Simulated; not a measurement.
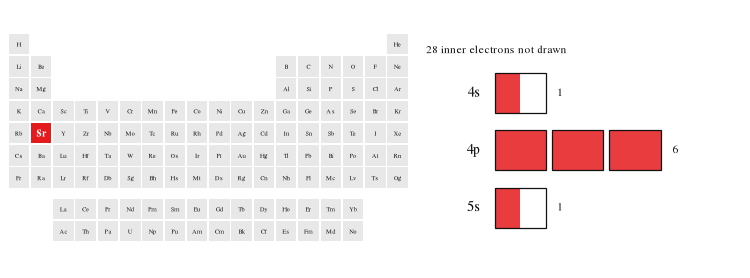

Left, the place of strontium in the periodic table; right, the outer shells as the input fills them: a box for each of the 2l + 1 orbitals, shaded by the share of the shell that is filled, with the electron count at the right.

# Run report: Sr²⁺, atomic calculation

- system: Sr²⁺ (Z = 38, 36 electrons) in the configuration [Ar] 3d10 4s1 4p6 5s1 (high spin).
- method: scalar-relativistic Kohn-Sham, AM05, spin-polarised, spherical densities, finite nucleus (the in-house radial solver)

**The input**
```
Z 38
configuration [Ar] 3d10 4s1 4p6 5s1
relativity scalar-relativistic
functional am05,am05
spin polarised
nucleus finite rms 4.224 fm
c 137.035999084
```

Energies in input and log are in hartree, lengths in bohr (the nuclear radius in fm).

The run was one of a batch that the task file lists, launched with:
```bash
python <driver script> task.json out
```

**The program's output**
```
1s      1   1.0000        -585.69990961
2s      1   1.0000         -80.05665993
2p      1   3.0000         -71.26750137
3s      1   1.0000         -13.07514794
3p      1   3.0000         -10.23921203
3d      1   5.0000          -5.54789045
4s      1   1.0000          -2.26860356
4p      1   3.0000          -1.57544764
5s      1   1.0000          -0.60403937
1s      2   1.0000        -585.69229508
2s      2   1.0000         -80.05132762
2p      2   3.0000         -71.26205153
3s      2   1.0000         -13.06673724
3p      2   3.0000         -10.22991573
3d      2   5.0000          -5.53681215
4s      2   0.0000          -2.21916224
4p      2   3.0000          -1.53009211
5s      2   0.0000          -0.56073603
Etot -3173.7869638096167
Ekin 3253.817124953745
Encl -7618.799616364364
Eh 1291.9002975137241
Exc -100.70476991272162
err 5.297265606164083e-10
it 15
```

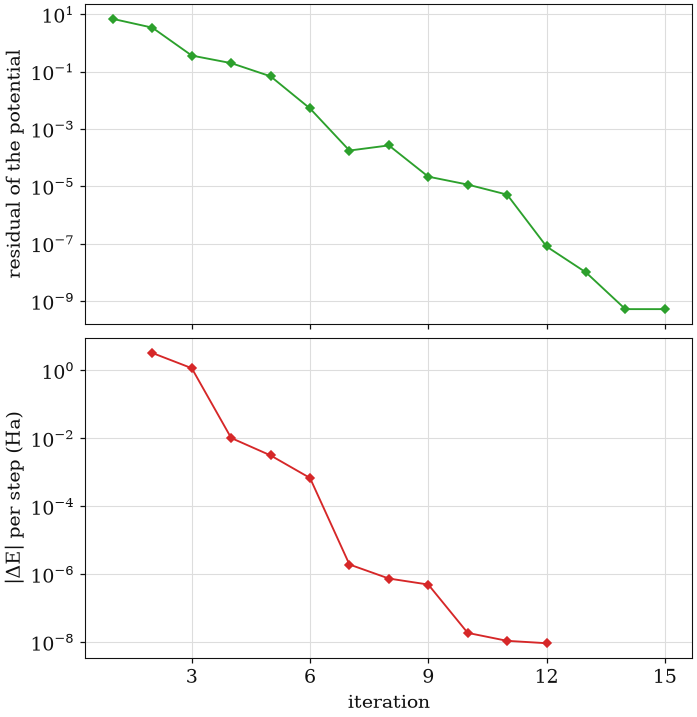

Convergence: residual of the potential and change of the energy from step to step (the smallest changes aren't drawn) against the iteration. The residual falls almost steadily, with no more than small rises or pauses. It goes from 6.9 to 5.3×10⁻¹⁰ in 15 steps.

**Orbitals**

| orbital | occupation | energy (eV) | ⟨r⟩ (bohr) | outer maximum (bohr) |
| --- | --- | --- | --- | --- |
| 1s up | 1 | −15937.7 | 0.03920 | 0.0256 |
| 1s down | 1 | −15937.5 | 0.03920 | 0.0256 |
| 2s up | 1 | −2178.5 | 0.1727 | 0.145 |
| 2s down | 1 | −2178.3 | 0.1727 | 0.145 |
| 2p up | 3 | −1939.3 | 0.1505 | 0.116 |
| 2p down | 3 | −1939.1 | 0.1505 | 0.116 |
| 3s up | 1 | −355.793 | 0.4926 | 0.436 |
| 3s down | 1 | −355.564 | 0.4924 | 0.436 |
| 3p up | 3 | −278.623 | 0.4988 | 0.431 |
| 3p down | 3 | −278.370 | 0.4984 | 0.431 |
| 3d up | 5 | −150.966 | 0.4978 | 0.376 |
| 3d down | 5 | −150.664 | 0.4969 | 0.376 |
| 4s up | 1 | −61.732 | 1.323 | 1.18 |
| 4s down | 0 | −60.386 | 1.327 | 1.18 |
| 4p up | 3 | −42.870 | 1.494 | 1.30 |
| 4p down | 3 | −41.636 | 1.500 | 1.30 |
| 5s up | 1 | −16.437 | 3.318 | 3.05 |
| 5s down | 0 | −15.258 | 3.385 | 3.06 |

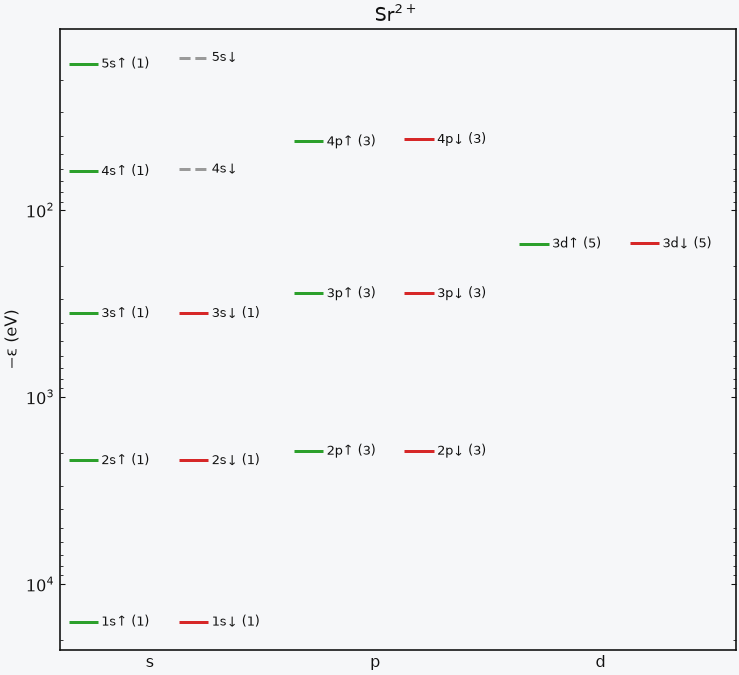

The occupied levels and a few empty ones, on a logarithmic scale of binding energy, are drawn (occupations in brackets, up spins at the left of each column and down spins at the right, empty levels dashed). The highest occupied level is 5s up at −16.4 eV. The highest 6 occupied levels, from the top down, are 5s up (−16.4 eV), 4p down (−41.6 eV), 4p up (−42.9 eV), 4s up (−61.7 eV), 3d down (−150.7 eV), 3d up (−151.0 eV). The lowest empty level drawn is 4s down at −60.4 eV. The largest exchange splitting (down less up) among the shells drawn in both spins is that of 4s, 1.35 eV. The order isn't aufbau: the empty 4s down level lies under the highest occupied one.

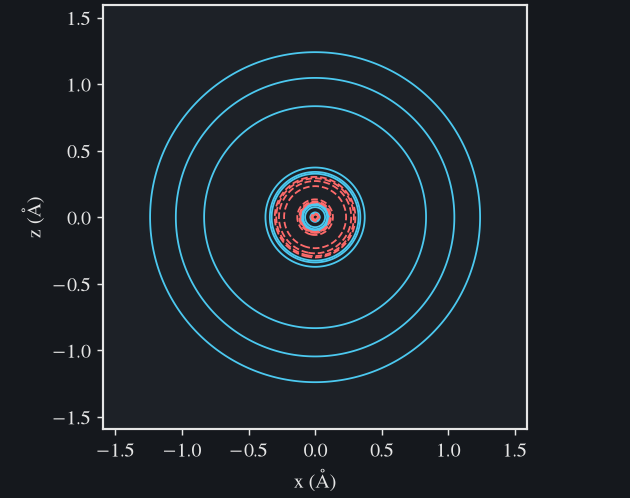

One occupied orbital of up spin is shown. In the xz plane through the nucleus, contours of ψ are drawn, solid for positive and dashed for negative values, each about twice the one before. (1 bohr = 0.529 Å.) The radial function comes from the spherical calculation and is multiplied by a real spherical harmonic; the overall sign is chosen so that the largest lobe of P(r) is positive; at the scalar-relativistic level it is the large component. It is 4s of up spin. It has no angular node and 3 radial nodes, at r = 0.0500, 0.203 and 0.593 bohr; only the outer 2 can be made out at this scale. The outermost maximum of P² lies at 1.18 bohr, ⟨r⟩ = 1.32 bohr, 90 % of the charge lies within 1.93 bohr, and the eigenvalue is −61.7 eV, with 1 electron in the shell for this spin.

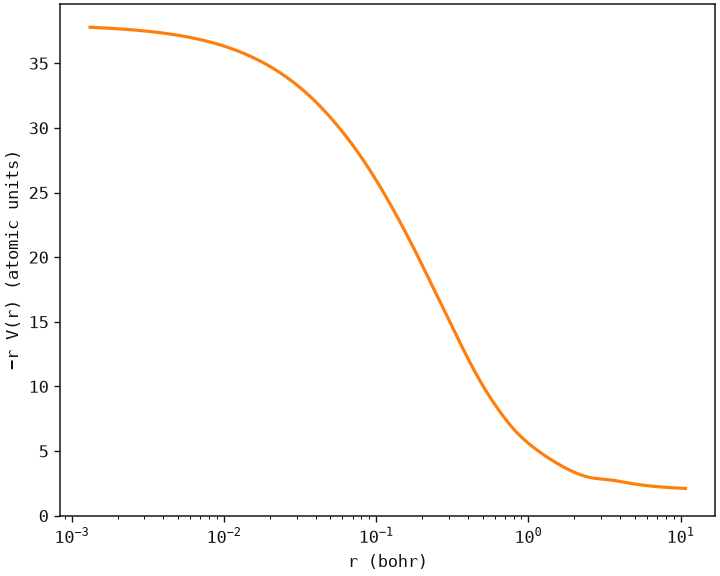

The screened charge −r V(r) of the Kohn-Sham potential of spin up. Close to the nucleus it reaches 37.8, near the nuclear charge 38; inside the finite nucleus, left of the plot, it would fall to zero. It falls through 20, midway between the nuclear and the ionic charge, at r = 0.19 bohr, and stands at 2.10 at the end of the plot (r = 11 bohr); the net charge is +2. The exact potential would level off one unit above the net charge.

**Results in brief**

```tsv
quantity	value
outcome	converged
total energy	−3173.7870 hartree
kinetic energy	3253.8171 hartree
electron–nucleus energy	−7618.7996 hartree
Hartree energy	1291.9003 hartree
exchange–correlation energy	−100.704770 hartree
radius at density 0.001 e/bohr³	4.24 bohr
SCF iterations	15
hardware	1 thread of Arm Neoverse N1, 77 GiB of memory available, shared host
```

The run behind this took 0.24 s of wall time on one thread of Arm Neoverse N1. The machine was shared, so the time is rough.
